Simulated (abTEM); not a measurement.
# Monolayer PtSeS in a transmission electron microscope

Monolayer PtSeS (PtS₂ with one face made of Se), with a = 3.660 Å in the plane. Simulated picture (abTEM, multislice) for a parallel beam of 60 keV electrons through the single layer, with a spherical aberration of 10 µm and a 35 mrad aperture. Underfocus counts as positive. On the right, the intensity at the marked columns in five pictures at separate settings of the focus.

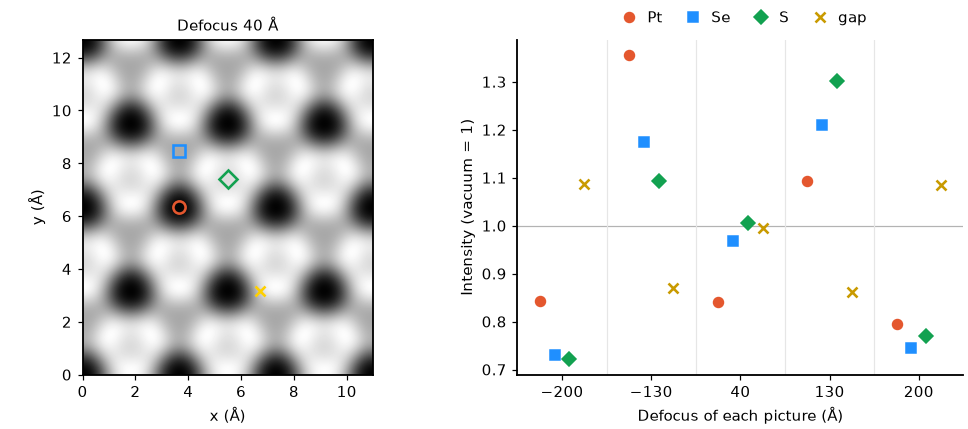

The S column is dark at a defocus of −200 Å (0.72 of the vacuum level) and bright at 130 Å (1.30). So a spot's brightness alone doesn't tell whether an atom sits there. In the picture shown, the darkest of these places is the Pt column (0.84) and the brightest the S column (1.01).

The run (abTEM, HRTEM image, PtSeS) took 7.3 s on 1 thread of Arm Neoverse N1, shared host.
